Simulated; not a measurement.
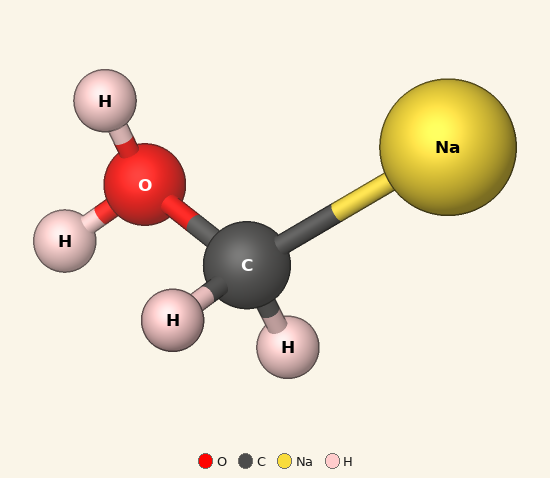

State: charge +1, singlet. The computed structure is the end point of a PBE-D4/def2-SVP optimisation. No frequency run is at hand to confirm it as a minimum. Method: RKS PBE-D4/def2-SVP.

Estimate the dispersion correction.

Answer. −6.1 kJ/mol.

Cost: the run behind this (7 atoms in its input) needed 23 s (wall time) on 2 threads of Arm Neoverse V1. The host was shared with other jobs. The program was a development build.
